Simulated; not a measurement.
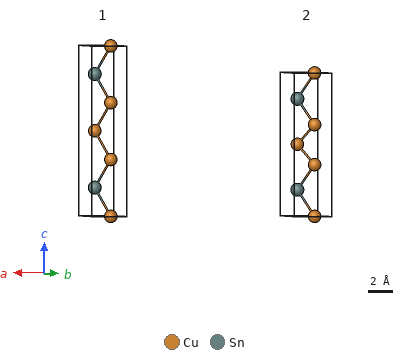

Two geometries of a crystal of Cu2Sn (a generated structure, set up in P-6m2) (coarse preliminary run), drawn at one scale. One is the start of a relaxation, the other its converged end. Style: ball-and-stick. Shown: the cell of the calculation, from a free direction.

Theory: DFT PBE, scalar-relativistic, plane waves, PAW. Set-up: plane-wave cutoff 420 eV; k-point mesh 6 × 6 × 2; occupations gaussian; smearing width 0.1 eV; no spin polarisation; cell and atoms relaxed; force threshold 0.04 eV/Å; at most 70 steps.

Question: Which geometry has the lower energy?

Answer: Structure 2 is the relaxed one. The energy falls by 151 meV per atom in 5 accepted moves (6 points after the start). The largest force component goes from 0.68 to 0.037 eV/Å. Pressure: −1.83 GPa at the start and 0.12 GPa at the end. At 1 point the geometry stayed and the basis and grid were re-selected for the new cell (energy shift of 0.2 meV per atom at most each time). The largest moves relative to the cell, 0.32 Å, are those of Cu atoms. By element the largest moves are Cu 0.32 Å, Sn 0.20 Å. Cell: a = b 2.952 → 3.165 Å (+7.2 %), c 14.214 → 11.963 Å (−15.8 %). Volume −3.2 %. Some distances before and after: Cu–Cu 2.918 → 2.475 Å, Sn–Sn 2.952 → 3.165 Å, Cu–Cu 2.952 → 3.165 Å, Cu–Sn 2.918 → 2.799 Å. The space group stays P-6m2 (No. 187). The run took 2.3 min on 1 thread of Arm Neoverse N1 (shared host), peak memory 0.4 GiB.
